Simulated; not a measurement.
# C$_{2}$Cl$_{2}$N$_{2}$Si (SMILES N#C[Si](Cl)(Cl)C#N): what the fields show

Input

```
crystal:
  periodic: [false, false, false]
  atoms:
    - {symbol: Si, position_ang: [-0.453590, 0.007380, -0.318960]}
    - {symbol: C, position_ang: [-0.348790, -0.009590, 1.550240]}
    - {symbol: "N", position_ang: [-0.286670, -0.019150, 2.691970]}
    - {symbol: C, position_ang: [1.341540, -0.010120, -0.850560]}
    - {symbol: "N", position_ang: [2.436530, -0.017080, -1.179470]}
    - {symbol: Cl, position_ang: [-1.322610, 1.706040, -0.932570]}
    - {symbol: Cl, position_ang: [-1.366410, -1.657470, -0.960660]}
basis:
  gaussian: {orbitals: def2-SVP}
hamiltonian: {xc: hf}
accuracy: high
output: {forces: true, orbitals: {seedname: orbitals}}
```

Launched as:

```sh
dft run input.yaml --threads 1 --pin off --max-ram 3480MiB --events-out events.jsonl --progress --plain --runs-dir runs
```

Geometry: GFN2-xTB.

Method: isolated molecule in a Gaussian basis; Hartree-Fock.

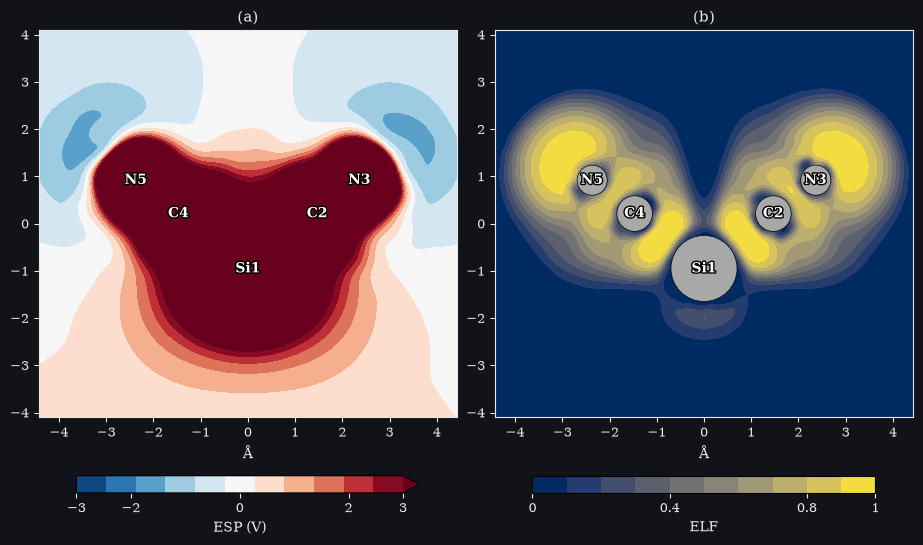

Figure 1. (a) electrostatic potential; (b) ELF on the plane of atoms C2, Si1 and C4. Grey discs cover the atomic cores in the ELF map.

Describe what can be read from this map.

Atoms in the plane: Si, C and N. C–N (1.14 Å): the ELF peaks at about 0.90 between the atoms: a short, multiple covalent bond. C–Si (1.87 Å): the ELF peaks at about 1 between the atoms (localised, covalent bonding). The ELF also peaks beside N3 and N5, away from the bonds: lone-pair regions. In this plane, outside the dense part of the molecule, the potential is most negative (−1.6 V) near N3 and N5.

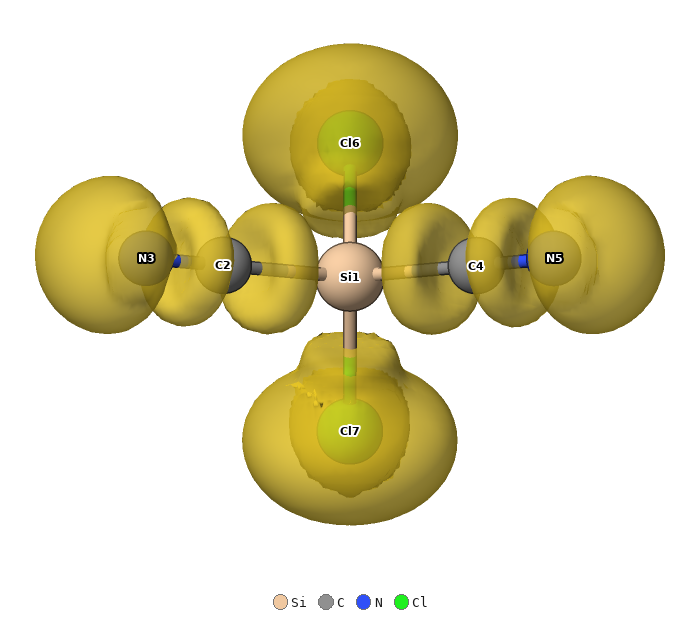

Figure 2. Isosurface of the electron localisation function at 0.8 (yellow), seen from one side. Only the valence region is drawn (cores and ρ < 0.01 e/Å³ removed).

What do the ELF domains correspond to?

The ELF exceeds this value in two regions between bonded C–N atoms (shared pairs), two regions between bonded C–Si atoms (shared pairs), two regions on Cl in which the atom's valence shell and bonds are merged and two lobes on N, pointing away from the bonds (lone pairs).

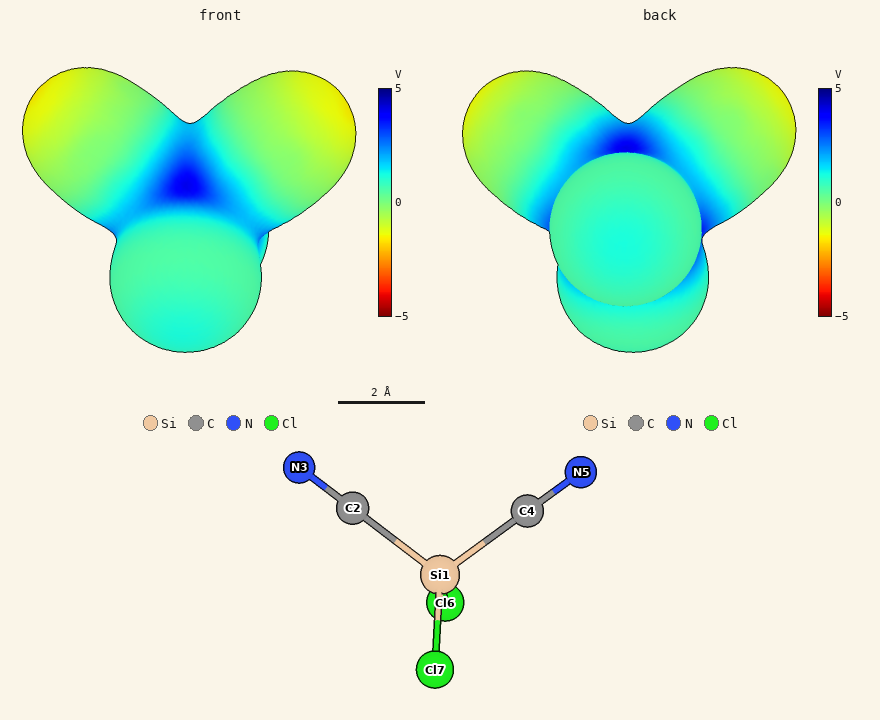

Figure 3. The electrostatic potential painted on the density surface at 0.004 e/bohr³, seen from the front and from behind; red is negative and blue positive. The bare structure is drawn below in the same view.

Where is the surface potential most negative and most positive?

The most negative region (about −1.5 V) lies over N3 and N5, the most positive (about +4.0 V) over Si1. Cl6 shows a σ-hole: about +1.2 V at the tip opposite its bond, against about +0.7 V on its flanks. Cl7 shows a σ-hole: about +1.2 V at the tip opposite its bond, against about +0.7 V on its flanks.

Time and hardware: the run behind this (7 atoms in its input) took 8.7 s of wall time on one thread of Intel Xeon at 2.7 GHz. The host was shared with other jobs. The program was a development build.
